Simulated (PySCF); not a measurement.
## Electronic structure of C8H9O (SMILES [CH2]C(=O)C1=CCC=CC1) (doublet) in real space

The calculation's input:

```
{"job": {"kind": "epr", "basis": "pcH-1"}, "charge": 0, "multiplicity": 2}
C      2.847082     0.032738    -0.805594
C      2.025465    -0.208906     0.314081
O      2.483798    -0.587699     1.401346
C      0.549251    -0.088931     0.134613
C     -0.010770     0.746358    -0.741711
C     -1.482388     0.961665    -0.857904
C     -2.272223     0.164724     0.130245
C     -1.723317    -0.671009     0.995595
C     -0.254664    -0.907425     1.096963
H      3.902045    -0.161883    -0.718294
H      2.446878     0.217798    -1.784206
H      0.599247     1.346925    -1.402883
H     -1.707390     2.028935    -0.735414
H     -1.799922     0.707806    -1.878275
H     -3.342775     0.312076     0.103729
H     -2.337802    -1.229556     1.687819
H      0.103222    -0.686898     2.110362
H     -0.034495    -1.970401     0.937870
```

Command:

```sh
OMP_NUM_THREADS=1 python probes_run.py task.json out
```

Geometry: GFN2-xTB.

The calculation used PySCF, UKS B3LYP, pcH-1 on C H O, non-relativistic, mean-field spin-orbit, GIAO.

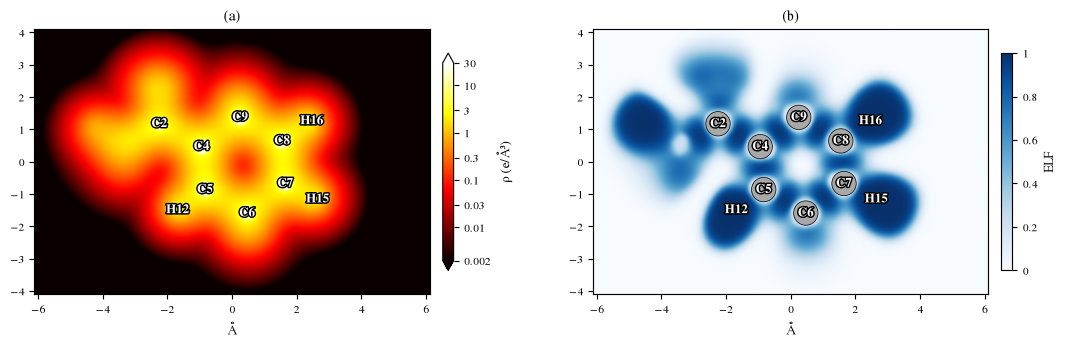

Figure 1. (a) electron density; (b) electron localisation function on the plane of atoms C4, C9 and C8. Grey discs cover the atomic cores in the ELF map.

Question: What does the map show?

Answer: Atoms in the plane: C and H.
C–C (1.32 Å): ρ at the midpoint is about 2.4 e/Å³; the ELF peaks at about 0.90 between the atoms; a multiple bond.
C–H (1.08 Å): the density is about 2 e/Å³ at the midpoint; the ELF climbs to about 1 towards the hydrogen, as it does in any bond to H: an ordinary covalent bond to hydrogen.
C–C (1.49 Å): ρ is about 1.7 e/Å³ halfway; the ELF peaks at about 0.95 between the atoms: localised, covalent bonding.

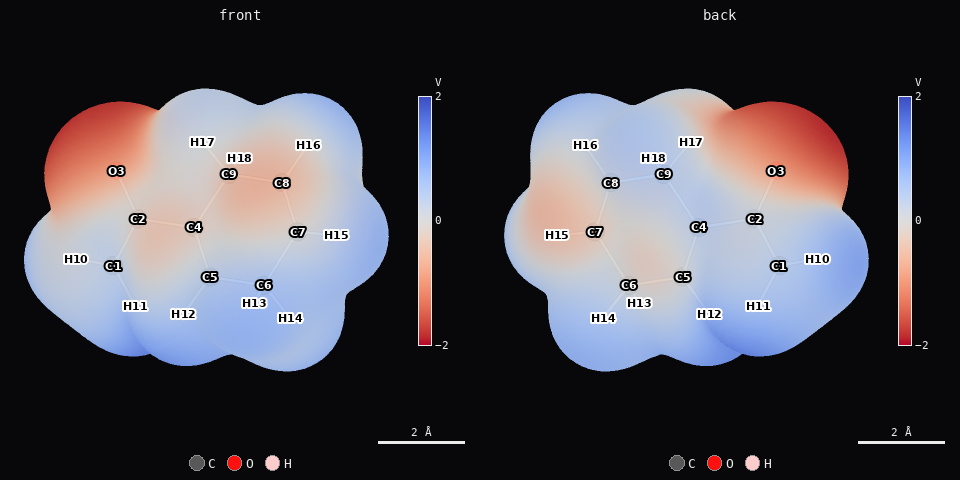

Figure 2. The molecular electrostatic potential painted on the density surface at 0.002 e/bohr³, seen from the front and from behind; red is negative and blue positive.

Question: Describe the electrostatic potential map.

Answer: The most negative region (about −1.8 V, or −42 kcal/mol for a unit charge) lies over O3, the most positive (about +1.3 V, or +30 kcal/mol for a unit charge) over H11. O3 is a likely acceptor of a hydrogen bond.

Timing: the PySCF run behind this (18 atoms in its input) needed 2 min of wall time on one thread of Arm Neoverse V1, with a peak memory of 1.1 GiB. The host was shared, so the time is rough.
